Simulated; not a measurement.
## Run report: BNH₄ClF, molecular dynamics (part 1 of 3)

BNH₄ClF, computed with RKS LDA/cc-pVDZ.

It belongs to a series of runs on one base structure; here: dynamics from the highest image of the converged band. Figures and captions count atoms from 1; the log counts them from 0 in places.

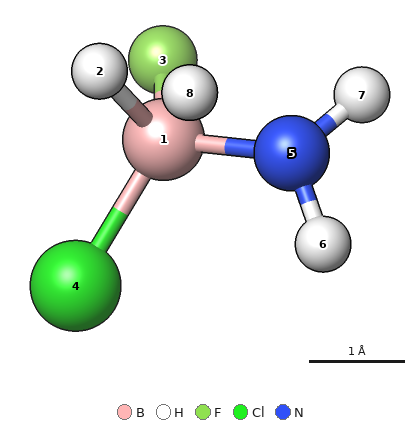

Figure 1. The input geometry (ball-and-stick view, seen at a tilt; atoms are numbered from 1 in the order of the input). Bond lengths as drawn: B–Cl 1.80 Å, B–F 1.35 Å, B–H 1.43 Å, B–N 1.53 Å and H–N 1.03 Å.

### Input file
```yaml
crystal:
  periodic: [false, false, false]
  atoms:
    - { symbol: B, position_ang: [-0.06896, -0.402233, 0.090821] }
    - { symbol: H, position_ang: [-0.309883, 0.387879, 1.258562] }
    - { symbol: F, position_ang: [1.177114, -0.059883, -0.310053] }
    - { symbol: Cl, position_ang: [-1.449164, 0.005202, -0.993165] }
    - { symbol: "N", position_ang: [-0.189004, -1.775058, 0.755842] }
    - { symbol: H, position_ang: [-0.925189, -2.398626, 0.400324] }
    - { symbol: H, position_ang: [0.70884, -2.258829, 0.89398] }
    - { symbol: H, position_ang: [-0.379253, -0.603552, 1.50099] }
basis:
  gaussian: { orbitals: cc-pVDZ }
hamiltonian:
  xc: lda
md:
  timestep: 0.5
  n_steps: 200
  ensemble: nve
  temperature: 100.0
  initial_velocities: maxwell_boltzmann
  seed: 2240
```

Hardware: 1 thread of Arm Neoverse V2, 24 GiB of memory available, shared host.

Command:
```bash
dft run input.yaml --threads 1 --pin off --max-ram 2048MiB --backend cpu --events-out ev --progress --plain --runs-dir out
```

### Log
```
Engine: dft, aarch64-unknown-linux-gnu
Functional definition: SPW92
  exchange = slater_x
  correlation = pw_c
984 factors; their error is unknown
mean field evaluation 1: about -17388.0176 eV, gradient 5.9e1 eV
mean field evaluation 2: about -17368.9778 eV, gradient 1.1e2 eV
mean field evaluation 4: about -17394.6876 eV, gradient 5.4e0 eV
mean field evaluation 8: about -17394.6922 eV, gradient 2.1e-1 eV
mean field evaluation 16: about -17394.6923 eV, gradient 1.9e-5 eV
mean field -17394.69231982 eV, -639.2431522076 hartree, gradient 1.9e-5 eV, S^2 0.000000; 0 other end points of the search recorded, 0 dependent functions left out
the calculation of the forces begins
reference -17394.69234796 eV, -639.2431532417 hartree; 21, 21 occupied and 59, 59 virtual orbitals, 984 factors
md step     0: t =     0.00 fs  T =   100.0 K  F+E_penalty+E_count = -17394.69231982 eV  E_kin = 0.077556 eV  conserved = -17394.61476382 eV  (27 SCF iters)
these checks for a lower state are left out or cut short: starts, cluster_reference, orbital_swaps, neighbouring_geometries, increment
984 factors; their error is unknown
mean field -17394.69071278 eV, -639.2430931497 hartree, gradient 1.4e-5 eV, S^2 0.000000; 0 other end points of the search recorded, 0 dependent functions left out
the calculation of the forces begins
reference -17394.69074085 eV, -639.2430941814 hartree; 21, 21 occupied and 59, 59 virtual orbitals, 984 factors
md step     1: t =     0.50 fs  T =    98.0 K  F+E_penalty+E_count = -17394.69071278 eV  E_kin = 0.075975 eV  conserved = -17394.61473821 eV  (31 SCF iters)
[... from here on the SCF iterations and repeated set-up lines of each step are left out, up to the last step ...]
md step     2: t =     1.00 fs  T =    92.7 K  F+E_penalty+E_count = -17394.68650436 eV  E_kin = 0.071858 eV  conserved = -17394.61464659 eV  (31 SCF iters)
md step     3: t =     1.50 fs  T =    85.9 K  F+E_penalty+E_count = -17394.68115614 eV  E_kin = 0.066632 eV  conserved = -17394.61452402 eV  (31 SCF iters)
md step     4: t =     2.00 fs  T =    80.1 K  F+E_penalty+E_count = -17394.67658487 eV  E_kin = 0.062158 eV  conserved = -17394.61442654 eV  (31 SCF iters)
md step     5: t =     2.50 fs  T =    77.2 K  F+E_penalty+E_count = -17394.67430637 eV  E_kin = 0.059906 eV  conserved = -17394.61440019 eV  (31 SCF iters)
md step     6: t =     3.00 fs  T =    77.7 K  F+E_penalty+E_count = -17394.67473820 eV  E_kin = 0.060285 eV  conserved = -17394.61445289 eV  (31 SCF iters)
md step     7: t =     3.50 fs  T =    80.6 K  F+E_penalty+E_count = -17394.67708027 eV  E_kin = 0.062531 eV  conserved = -17394.61454958 eV  (31 SCF iters)
md step     8: t =     4.00 fs  T =    84.1 K  F+E_penalty+E_count = -17394.67984399 eV  E_kin = 0.065209 eV  conserved = -17394.61463521 eV  (31 SCF iters)
md step     9: t =     4.50 fs  T =    86.4 K  F+E_penalty+E_count = -17394.68169136 eV  E_kin = 0.067025 eV  conserved = -17394.61466676 eV  (31 SCF iters)
md step    10: t =     5.00 fs  T =    87.0 K  F+E_penalty+E_count = -17394.68210595 eV  E_kin = 0.067474 eV  conserved = -17394.61463207 eV  (31 SCF iters)
md step    11: t =     5.50 fs  T =    86.5 K  F+E_penalty+E_count = -17394.68160172 eV  E_kin = 0.067054 eV  conserved = -17394.61454776 eV  (31 SCF iters)
md step    12: t =     6.00 fs  T =    86.4 K  F+E_penalty+E_count = -17394.68147848 eV  E_kin = 0.067032 eV  conserved = -17394.61444669 eV  (31 SCF iters)
md step    13: t =     6.50 fs  T =    88.9 K  F+E_penalty+E_count = -17394.68331883 eV  E_kin = 0.068957 eV  conserved = -17394.61436215 eV  (31 SCF iters)
md step    14: t =     7.00 fs  T =    95.6 K  F+E_penalty+E_count = -17394.68845883 eV  E_kin = 0.074140 eV  conserved = -17394.61431865 eV  (31 SCF iters)
md step    15: t =     7.50 fs  T =   107.4 K  F+E_penalty+E_count = -17394.69759322 eV  E_kin = 0.083266 eV  conserved = -17394.61432720 eV  (30 SCF iters)
md step    16: t =     8.00 fs  T =   124.1 K  F+E_penalty+E_count = -17394.71059971 eV  E_kin = 0.096216 eV  conserved = -17394.61438344 eV  (30 SCF iters)
md step    17: t =     8.50 fs  T =   144.6 K  F+E_penalty+E_count = -17394.72661185 eV  E_kin = 0.112144 eV  conserved = -17394.61446805 eV  (27 SCF iters)
md step    18: t =     9.00 fs  T =   167.3 K  F+E_penalty+E_count = -17394.74432974 eV  E_kin = 0.129779 eV  conserved = -17394.61455085 eV  (30 SCF iters)
md step    19: t =     9.50 fs  T =   190.7 K  F+E_penalty+E_count = -17394.76250582 eV  E_kin = 0.147908 eV  conserved = -17394.61459816 eV  (30 SCF iters)
md step    20: t =    10.00 fs  T =   213.9 K  F+E_penalty+E_count = -17394.78047329 eV  E_kin = 0.165887 eV  conserved = -17394.61458618 eV  (30 SCF iters)
md step    21: t =    10.50 fs  T =   237.2 K  F+E_penalty+E_count = -17394.79850454 eV  E_kin = 0.183988 eV  conserved = -17394.61451629 eV  (30 SCF iters)
md step    22: t =    11.00 fs  T =   262.2 K  F+E_penalty+E_count = -17394.81777544 eV  E_kin = 0.203354 eV  conserved = -17394.61442184 eV  (30 SCF iters)
md step    23: t =    11.50 fs  T =   290.8 K  F+E_penalty+E_count = -17394.83984971 eV  E_kin = 0.225495 eV  conserved = -17394.61435488 eV  (30 SCF iters)
md step    24: t =    12.00 fs  T =   324.3 K  F+E_penalty+E_count = -17394.86588392 eV  E_kin = 0.251527 eV  conserved = -17394.61435708 eV  (30 SCF iters)
md step    25: t =    12.50 fs  T =   363.0 K  F+E_penalty+E_count = -17394.89599622 eV  E_kin = 0.281564 eV  conserved = -17394.61443188 eV  (30 SCF iters)
md step    26: t =    13.00 fs  T =   405.7 K  F+E_penalty+E_count = -17394.92920795 eV  E_kin = 0.314666 eV  conserved = -17394.61454158 eV  (30 SCF iters)
md step    27: t =    13.50 fs  T =   450.5 K  F+E_penalty+E_count = -17394.96399949 eV  E_kin = 0.349367 eV  conserved = -17394.61463236 eV  (30 SCF iters)
md step    28: t =    14.00 fs  T =   495.7 K  F+E_penalty+E_count = -17394.99910547 eV  E_kin = 0.384436 eV  conserved = -17394.61466935 eV  (30 SCF iters)
md step    29: t =    14.50 fs  T =   540.8 K  F+E_penalty+E_count = -17395.03404578 eV  E_kin = 0.419393 eV  conserved = -17394.61465246 eV  (30 SCF iters)
md step    30: t =    15.00 fs  T =   586.1 K  F+E_penalty+E_count = -17395.06913889 eV  E_kin = 0.454530 eV  conserved = -17394.61460869 eV  (29 SCF iters)
md step    31: t =    15.50 fs  T =   632.5 K  F+E_penalty+E_count = -17395.10510539 eV  E_kin = 0.490535 eV  conserved = -17394.61457034 eV  (29 SCF iters)
md step    32: t =    16.00 fs  T =   680.8 K  F+E_penalty+E_count = -17395.14257804 eV  E_kin = 0.528020 eV  conserved = -17394.61455812 eV  (30 SCF iters)
md step    33: t =    16.50 fs  T =   731.3 K  F+E_penalty+E_count = -17395.18177898 eV  E_kin = 0.567202 eV  conserved = -17394.61457685 eV  (30 SCF iters)
md step    34: t =    17.00 fs  T =   783.7 K  F+E_penalty+E_count = -17395.22243376 eV  E_kin = 0.607812 eV  conserved = -17394.61462207 eV  (30 SCF iters)
md step    35: t =    17.50 fs  T =   837.0 K  F+E_penalty+E_count = -17395.26383824 eV  E_kin = 0.649152 eV  conserved = -17394.61468622 eV  (30 SCF iters)
md step    36: t =    18.00 fs  T =   890.0 K  F+E_penalty+E_count = -17395.30498488 eV  E_kin = 0.690225 eV  conserved = -17394.61476022 eV  (26 SCF iters)
md step    37: t =    18.50 fs  T =   941.1 K  F+E_penalty+E_count = -17395.34472417 eV  E_kin = 0.729894 eV  conserved = -17394.61483052 eV  (29 SCF iters)
md step    38: t =    19.00 fs  T =   989.1 K  F+E_penalty+E_count = -17395.38198968 eV  E_kin = 0.767111 eV  conserved = -17394.61487906 eV  (29 SCF iters)
md step    39: t =    19.50 fs  T =  1033.0 K  F+E_penalty+E_count = -17395.41607962 eV  E_kin = 0.801190 eV  conserved = -17394.61488920 eV  (29 SCF iters)
md step    40: t =    20.00 fs  T =  1072.8 K  F+E_penalty+E_count = -17395.44689683 eV  E_kin = 0.832039 eV  conserved = -17394.61485760 eV  (30 SCF iters)
md step    41: t =    20.50 fs  T =  1109.1 K  F+E_penalty+E_count = -17395.47498567 eV  E_kin = 0.860186 eV  conserved = -17394.61480010 eV  (29 SCF iters)
md step    42: t =    21.00 fs  T =  1143.1 K  F+E_penalty+E_count = -17395.50127606 eV  E_kin = 0.886529 eV  conserved = -17394.61474669 eV  (30 SCF iters)
md step    43: t =    21.50 fs  T =  1175.8 K  F+E_penalty+E_count = -17395.52662380 eV  E_kin = 0.911900 eV  conserved = -17394.61472402 eV  (28 SCF iters)
md step    44: t =    22.00 fs  T =  1207.7 K  F+E_penalty+E_count = -17395.55140054 eV  E_kin = 0.936659 eV  conserved = -17394.61474148 eV  (29 SCF iters)
md step    45: t =    22.50 fs  T =  1238.5 K  F+E_penalty+E_count = -17395.57534665 eV  E_kin = 0.960558 eV  conserved = -17394.61478915 eV  (28 SCF iters)
md step    46: t =    23.00 fs  T =  1267.3 K  F+E_penalty+E_count = -17395.59771067 eV  E_kin = 0.982863 eV  conserved = -17394.61484802 eV  (28 SCF iters)
md step    47: t =    23.50 fs  T =  1292.8 K  F+E_penalty+E_count = -17395.61754614 eV  E_kin = 1.002649 eV  conserved = -17394.61489682 eV  (28 SCF iters)
md step    48: t =    24.00 fs  T =  1314.1 K  F+E_penalty+E_count = -17395.63406087 eV  E_kin = 1.019147 eV  conserved = -17394.61491409 eV  (29 SCF iters)
md step    49: t =    24.50 fs  T =  1330.8 K  F+E_penalty+E_count = -17395.64696387 eV  E_kin = 1.032080 eV  conserved = -17394.61488421 eV  (29 SCF iters)
md step    50: t =    25.00 fs  T =  1343.4 K  F+E_penalty+E_count = -17395.65670910 eV  E_kin = 1.041901 eV  conserved = -17394.61480764 eV  (28 SCF iters)
md step    51: t =    25.50 fs  T =  1353.6 K  F+E_penalty+E_count = -17395.66448369 eV  E_kin = 1.049778 eV  conserved = -17394.61470571 eV  (27 SCF iters)
md step    52: t =    26.00 fs  T =  1363.2 K  F+E_penalty+E_count = -17395.67186824 eV  E_kin = 1.057254 eV  conserved = -17394.61461429 eV  (27 SCF iters)
md step    53: t =    26.50 fs  T =  1374.1 K  F+E_penalty+E_count = -17395.68027014 eV  E_kin = 1.065701 eV  conserved = -17394.61456908 eV  (27 SCF iters)
md step    54: t =    27.00 fs  T =  1387.1 K  F+E_penalty+E_count = -17395.69036060 eV  E_kin = 1.075771 eV  conserved = -17394.61458989 eV  (28 SCF iters)
md step    55: t =    27.50 fs  T =  1401.7 K  F+E_penalty+E_count = -17395.70175921 eV  E_kin = 1.087088 eV  conserved = -17394.61467143 eV  (27 SCF iters)
md step    56: t =    28.00 fs  T =  1416.2 K  F+E_penalty+E_count = -17395.71311902 eV  E_kin = 1.098337 eV  conserved = -17394.61478193 eV  (28 SCF iters)
md step    57: t =    28.50 fs  T =  1428.3 K  F+E_penalty+E_count = -17395.72262780 eV  E_kin = 1.107755 eV  conserved = -17394.61487273 eV  (28 SCF iters)
md step    58: t =    29.00 fs  T =  1436.2 K  F+E_penalty+E_count = -17395.72877137 eV  E_kin = 1.113874 eV  conserved = -17394.61489757 eV  (29 SCF iters)
md step    59: t =    29.50 fs  T =  1439.2 K  F+E_penalty+E_count = -17395.73104620 eV  E_kin = 1.116207 eV  conserved = -17394.61483891 eV  (28 SCF iters)
md step    60: t =    30.00 fs  T =  1438.3 K  F+E_penalty+E_count = -17395.73023021 eV  E_kin = 1.115505 eV  conserved = -17394.61472502 eV  (29 SCF iters)
md step    61: t =    30.50 fs  T =  1435.5 K  F+E_penalty+E_count = -17395.72795840 eV  E_kin = 1.113336 eV  conserved = -17394.61462259 eV  (28 SCF iters)
md step    62: t =    31.00 fs  T =  1432.7 K  F+E_penalty+E_count = -17395.72572863 eV  E_kin = 1.111129 eV  conserved = -17394.61460002 eV  (28 SCF iters)
md step    63: t =    31.50 fs  T =  1430.2 K  F+E_penalty+E_count = -17395.72389368 eV  E_kin = 1.109212 eV  conserved = -17394.61468157 eV  (29 SCF iters)
md step    64: t =    32.00 fs  T =  1426.7 K  F+E_penalty+E_count = -17395.72130920 eV  E_kin = 1.106480 eV  conserved = -17394.61482884 eV  (29 SCF iters)
md step    65: t =    32.50 fs  T =  1419.5 K  F+E_penalty+E_count = -17395.71590409 eV  E_kin = 1.100938 eV  conserved = -17394.61496573 eV  (29 SCF iters)
md step    66: t =    33.00 fs  T =  1406.4 K  F+E_penalty+E_count = -17395.70580903 eV  E_kin = 1.090783 eV  conserved = -17394.61502608 eV  (29 SCF iters)
md step    67: t =    33.50 fs  T =  1386.6 K  F+E_penalty+E_count = -17395.69034575 eV  E_kin = 1.075359 eV  conserved = -17394.61498686 eV  (29 SCF iters)
md step    68: t =    34.00 fs  T =  1361.0 K  F+E_penalty+E_count = -17395.67036964 eV  E_kin = 1.055498 eV  conserved = -17394.61487120 eV  (29 SCF iters)
md step    69: t =    34.50 fs  T =  1332.2 K  F+E_penalty+E_count = -17395.64790545 eV  E_kin = 1.033177 eV  conserved = -17394.61472895 eV  (29 SCF iters)
md step    70: t =    35.00 fs  T =  1303.2 K  F+E_penalty+E_count = -17395.62535977 eV  E_kin = 1.010747 eV  conserved = -17394.61461238 eV  (29 SCF iters)
md step    71: t =    35.50 fs  T =  1276.7 K  F+E_penalty+E_count = -17395.60468525 eV  E_kin = 0.990127 eV  conserved = -17394.61455798 eV  (28 SCF iters)
md step    72: t =    36.00 fs  T =  1253.6 K  F+E_penalty+E_count = -17395.58679207 eV  E_kin = 0.972215 eV  conserved = -17394.61457672 eV  (28 SCF iters)
md step    73: t =    36.50 fs  T =  1233.6 K  F+E_penalty+E_count = -17395.57137146 eV  E_kin = 0.956720 eV  conserved = -17394.61465179 eV  (28 SCF iters)
md step    74: t =    37.00 fs  T =  1215.2 K  F+E_penalty+E_count = -17395.55716766 eV  E_kin = 0.942424 eV  conserved = -17394.61474390 eV  (26 SCF iters)
md step    75: t =    37.50 fs  T =  1196.3 K  F+E_penalty+E_count = -17395.54260456 eV  E_kin = 0.927799 eV  conserved = -17394.61480582 eV  (28 SCF iters)
md step    76: t =    38.00 fs  T =  1175.6 K  F+E_penalty+E_count = -17395.52653660 eV  E_kin = 0.911734 eV  conserved = -17394.61480215 eV  (29 SCF iters)
md step    77: t =    38.50 fs  T =  1152.8 K  F+E_penalty+E_count = -17395.50880842 eV  E_kin = 0.894081 eV  conserved = -17394.61472730 eV  (29 SCF iters)
md step    78: t =    39.00 fs  T =  1129.2 K  F+E_penalty+E_count = -17395.49035317 eV  E_kin = 0.875743 eV  conserved = -17394.61460998 eV  (29 SCF iters)
md step    79: t =    39.50 fs  T =  1106.7 K  F+E_penalty+E_count = -17395.47277327 eV  E_kin = 0.858275 eV  conserved = -17394.61449834 eV  (29 SCF iters)
md step    80: t =    40.00 fs  T =  1087.2 K  F+E_penalty+E_count = -17395.45762679 eV  E_kin = 0.843191 eV  conserved = -17394.61443536 eV  (28 SCF iters)
md step    81: t =    40.50 fs  T =  1071.9 K  F+E_penalty+E_count = -17395.44578986 eV  E_kin = 0.831351 eV  conserved = -17394.61443877 eV  (27 SCF iters)
md step    82: t =    41.00 fs  T =  1060.8 K  F+E_penalty+E_count = -17395.43719488 eV  E_kin = 0.822699 eV  conserved = -17394.61449571 eV  (27 SCF iters)
md step    83: t =    41.50 fs  T =  1052.7 K  F+E_penalty+E_count = -17395.43102340 eV  E_kin = 0.816451 eV  conserved = -17394.61457228 eV  (29 SCF iters)
md step    84: t =    42.00 fs  T =  1046.4 K  F+E_penalty+E_count = -17395.42620425 eV  E_kin = 0.811571 eV  conserved = -17394.61463314 eV  (27 SCF iters)
md step    85: t =    42.50 fs  T =  1040.9 K  F+E_penalty+E_count = -17395.42193234 eV  E_kin = 0.807274 eV  conserved = -17394.61465787 eV  (27 SCF iters)
md step    86: t =    43.00 fs  T =  1035.8 K  F+E_penalty+E_count = -17395.41795888 eV  E_kin = 0.803312 eV  conserved = -17394.61464731 eV  (27 SCF iters)
md step    87: t =    43.50 fs  T =  1031.4 K  F+E_penalty+E_count = -17395.41456296 eV  E_kin = 0.799945 eV  conserved = -17394.61461780 eV  (27 SCF iters)
md step    88: t =    44.00 fs  T =  1028.6 K  F+E_penalty+E_count = -17395.41229553 eV  E_kin = 0.797707 eV  conserved = -17394.61458841 eV  (28 SCF iters)
md step    89: t =    44.50 fs  T =  1027.8 K  F+E_penalty+E_count = -17395.41168079 eV  E_kin = 0.797110 eV  conserved = -17394.61457089 eV  (28 SCF iters)
md step    90: t =    45.00 fs  T =  1029.5 K  F+E_penalty+E_count = -17395.41302953 eV  E_kin = 0.798463 eV  conserved = -17394.61456663 eV  (28 SCF iters)
md step    91: t =    45.50 fs  T =  1033.9 K  F+E_penalty+E_count = -17395.41641028 eV  E_kin = 0.801838 eV  conserved = -17394.61457179 eV  (28 SCF iters)
md step    92: t =    46.00 fs  T =  1040.7 K  F+E_penalty+E_count = -17395.42170134 eV  E_kin = 0.807115 eV  conserved = -17394.61458615 eV  (28 SCF iters)
md step    93: t =    46.50 fs  T =  1049.5 K  F+E_penalty+E_count = -17395.42859516 eV  E_kin = 0.813978 eV  conserved = -17394.61461669 eV  (26 SCF iters)
md step    94: t =    47.00 fs  T =  1059.7 K  F+E_penalty+E_count = -17395.43650987 eV  E_kin = 0.821841 eV  conserved = -17394.61466872 eV  (28 SCF iters)
md step    95: t =    47.50 fs  T =  1069.9 K  F+E_penalty+E_count = -17395.44453980 eV  E_kin = 0.829809 eV  conserved = -17394.61473077 eV  (28 SCF iters)
md step    96: t =    48.00 fs  T =  1079.1 K  F+E_penalty+E_count = -17395.45165629 eV  E_kin = 0.836884 eV  conserved = -17394.61477182 eV  (28 SCF iters)
md step    97: t =    48.50 fs  T =  1086.2 K  F+E_penalty+E_count = -17395.45718663 eV  E_kin = 0.842426 eV  conserved = -17394.61476060 eV  (28 SCF iters)
md step    98: t =    49.00 fs  T =  1091.6 K  F+E_penalty+E_count = -17395.46127987 eV  E_kin = 0.846586 eV  conserved = -17394.61469339 eV  (28 SCF iters)
md step    99: t =    49.50 fs  T =  1096.4 K  F+E_penalty+E_count = -17395.46495896 eV  E_kin = 0.850357 eV  conserved = -17394.61460205 eV  (29 SCF iters)
md step   100: t =    50.00 fs  T =  1102.6 K  F+E_penalty+E_count = -17395.46964034 eV  E_kin = 0.855107 eV  conserved = -17394.61453381 eV  (28 SCF iters)
md step   101: t =    50.50 fs  T =  1111.3 K  F+E_penalty+E_count = -17395.47641206 eV  E_kin = 0.861891 eV  conserved = -17394.61452149 eV  (28 SCF iters)
md step   102: t =    51.00 fs  T =  1123.0 K  F+E_penalty+E_count = -17395.48551292 eV  E_kin = 0.870945 eV  conserved = -17394.61456828 eV  (27 SCF iters)
md step   103: t =    51.50 fs  T =  1136.7 K  F+E_penalty+E_count = -17395.49625467 eV  E_kin = 0.881602 eV  conserved = -17394.61465292 eV  (27 SCF iters)
md step   104: t =    52.00 fs  T =  1150.9 K  F+E_penalty+E_count = -17395.50733049 eV  E_kin = 0.892587 eV  conserved = -17394.61474387 eV  (27 SCF iters)
md step   105: t =    52.50 fs  T =  1163.7 K  F+E_penalty+E_count = -17395.51730783 eV  E_kin = 0.902498 eV  conserved = -17394.61481011 eV  (27 SCF iters)
md step   106: t =    53.00 fs  T =  1173.7 K  F+E_penalty+E_count = -17395.52512824 eV  E_kin = 0.910300 eV  conserved = -17394.61482821 eV  (27 SCF iters)
md step   107: t =    53.50 fs  T =  1180.7 K  F+E_penalty+E_count = -17395.53048427 eV  E_kin = 0.915694 eV  conserved = -17394.61479037 eV  (27 SCF iters)
md step   108: t =    54.00 fs  T =  1185.2 K  F+E_penalty+E_count = -17395.53394074 eV  E_kin = 0.919228 eV  conserved = -17394.61471243 eV  (27 SCF iters)
```
